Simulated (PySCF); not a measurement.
C₇H₁₃ClOSi (SMILES CC/C(C)=C(\C=O)C[SiH2]Cl)

```xyz
23

C     2.6620   -0.6070    0.8695
C     2.0387   -0.5902   -0.5309
C     0.7944    0.2465   -0.5218
C     0.9782    1.6974   -0.8199
C    -0.4380   -0.2219   -0.2026
C    -0.7000   -1.5980    0.1178
O    -1.8001   -1.9954    0.4643
C    -1.6434    0.6610   -0.1387
Si   -3.2183   -0.2210    0.5004
Cl   -4.5132    1.4055    0.5387
H     3.5874   -1.1771    0.8630
H     2.8816    0.4052    1.2008
H     1.9770   -1.0605    1.5823
H     1.8348   -1.6127   -0.8480
H     2.7556   -0.1622   -1.2344
H     2.0236    1.9449   -0.9814
H     0.5917    2.3096   -0.0050
H     0.4113    1.9695   -1.7111
H     0.1247   -2.3189    0.0512
H    -1.8406    1.0779   -1.1302
H    -1.4318    1.5221    0.5004
H    -3.1937   -0.5706    1.9153
H    -3.8868   -1.0772   -0.4696
```

Geometry: GFN2-xTB.

All numbers below come from PySCF 2.14.0, PBE0/pcSseg-1, SCF density, gas phase, non-relativistic.

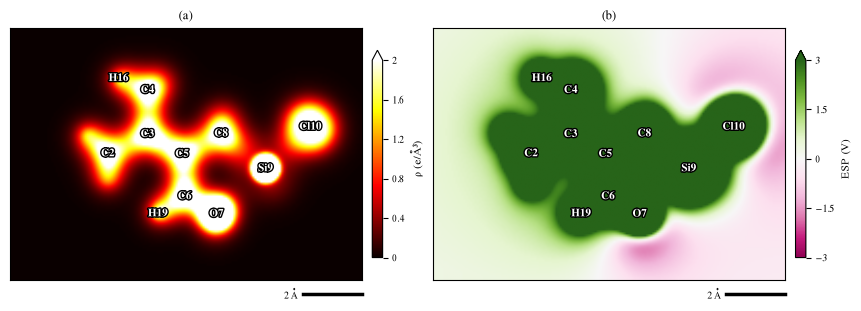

Figure 1. (a) total electron density; (b) molecular electrostatic potential on the plane of atoms C5, C6 and H19.

Describe what can be read from this map.

The section cuts through C, O, Si, Cl and H sites.
C–O (1.22 Å): the density is about 3.2 e/Å³ at the midpoint.
C–C (1.36 Å): ρ is about 2.2 e/Å³ halfway.
C–Si (1.91 Å): ρ is about 0.91 e/Å³ halfway.
Si–Cl (2.08 Å): ρ is about 0.86 e/Å³ halfway.
C–H (1.09 Å): ρ at the midpoint is about 2 e/Å³.
In this plane, outside the dense part of the molecule, the potential is most negative (−1.7 V) near O7.

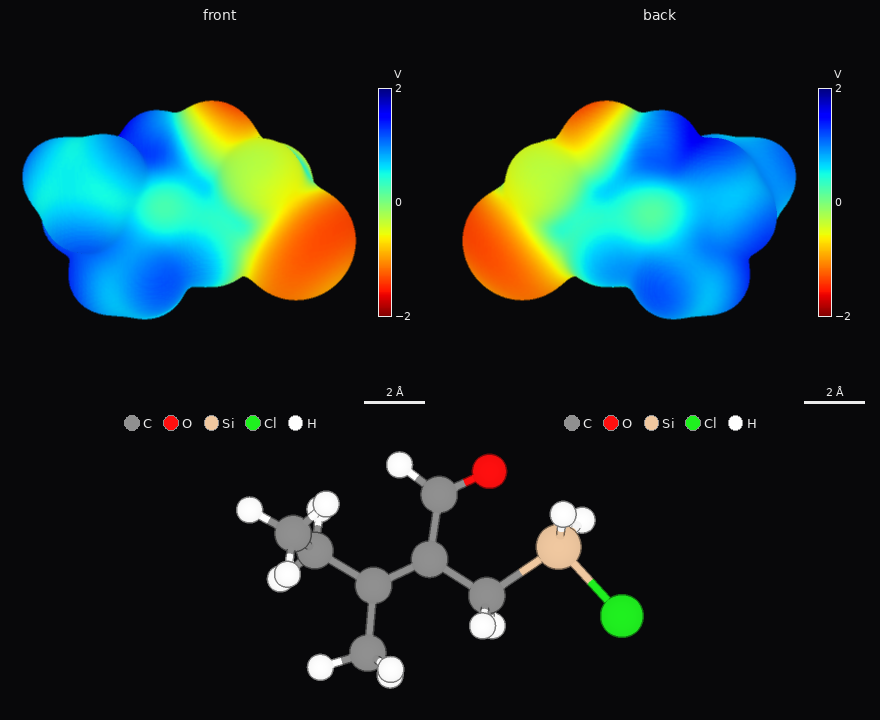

Figure 2. The electrostatic potential painted on the density surface at 0.002 e/bohr³, seen from the front and from behind; red is negative and blue positive. The bare structure is drawn below in the same view.

Where is the surface potential most negative and most positive?

The most negative region (about −1.3 V) lies over O7 and Cl10, the most positive (about +1.5 V) over H14 and H19.

Time and hardware: the PBE0/pcSseg-1 NMR shielding run behind this (23 atoms in its input) took 92 s of wall time on one thread of Arm Neoverse V1, with a peak memory of 1.1 GiB. The host was shared, so the time is rough.
